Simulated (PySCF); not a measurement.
**C4H6F4: density, localisation and related maps**

```xyz
14

F    -2.0868   -0.4159   -1.3266
C    -1.9375    0.1990   -0.1126
C    -0.5728   -0.1216    0.4921
F    -0.5316   -1.4423    0.8726
C     0.5731    0.1219   -0.5012
F     0.5322    1.4426   -0.8815
C     1.9369   -0.1991    0.1055
F     2.0847    0.4157    1.3196
H    -2.0309    1.2761   -0.2783
H    -2.7359   -0.1703    0.5378
H    -0.4220    0.4773    1.3990
H     0.4233   -0.4781   -1.4075
H     2.7363    0.1703   -0.5431
H     2.0305   -1.2758    0.2723
```

Geometry: GFN2-xTB.

These are results of CAM-B3LYP/def2-SVPD, SCF density, gas phase in PySCF 2.14.0, not measurements.

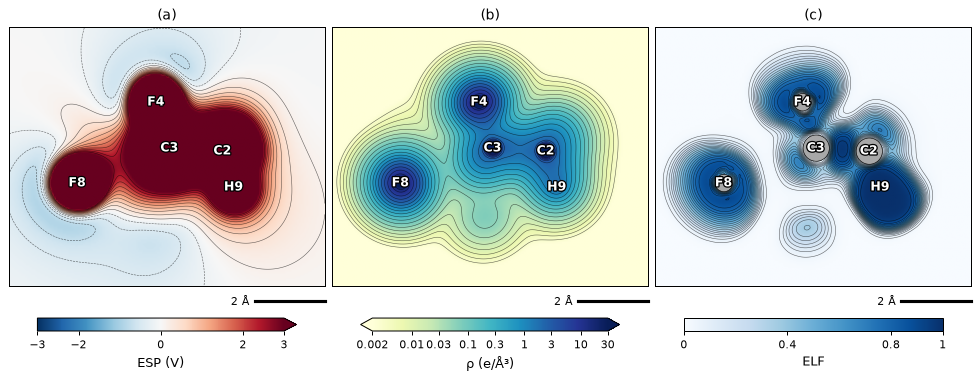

Figure 1. (a) electrostatic potential; (b) total electron density; (c) electron localisation function on the plane of atoms C2, C3 and F4. Grey discs cover the atomic cores in the ELF map.

**Interpret the plot.**

- The section cuts through C, F and H sites.
- C–F (1.38 Å): ρ at the midpoint is about 2.1 e/Å³, with its minimum of 1.6 e/Å³ about 0.5 Å from C; the ELF peaks at about 0.85 between the atoms; a polar covalent bond.
- C–C (1.53 Å): ρ at the midpoint is about 1.7 e/Å³; the ELF peaks at about 1 between the atoms, as expected for localised, covalent bonding.
- C–H (1.09 Å): the density is about 2.1 e/Å³ at the midpoint; the ELF climbs to about 1 towards the hydrogen, as it does in any bond to H; an ordinary covalent bond to hydrogen.
- The ELF also peaks beside F8 and F4, away from the bonds: lone-pair regions.
- In this plane, outside the dense part of the molecule, the potential is most negative (−0.9 V) near F8.

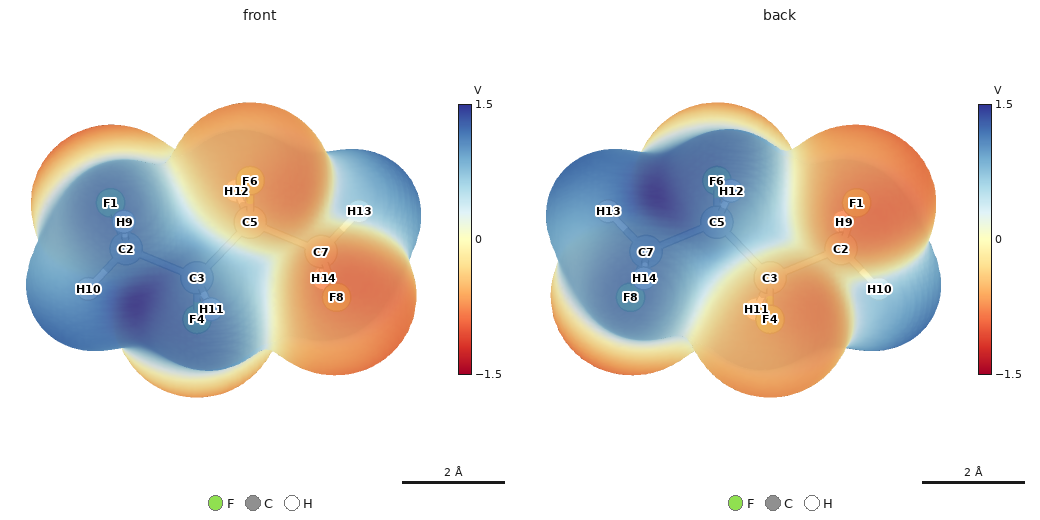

Figure 2. The molecular electrostatic potential painted on the density surface at 0.002 e/bohr³, seen from the front and from behind; red is negative and blue positive.

**Where is the surface potential most negative and most positive?**

The most negative region (about −0.9 V) lies over F1 and F8, the most positive (about +1.5 V) over C2 and C7.

**How polar is the molecule by this calculation?**

Its dipole moment is zero.

Run time: the TDDFT CAM-B3LYP/def2-SVPD run behind this (14 atoms in its input) took 55 s (wall time) on one thread of Arm Neoverse V2, with a peak memory of 0.97 GiB. The host was shared with other jobs, which can slow a run.
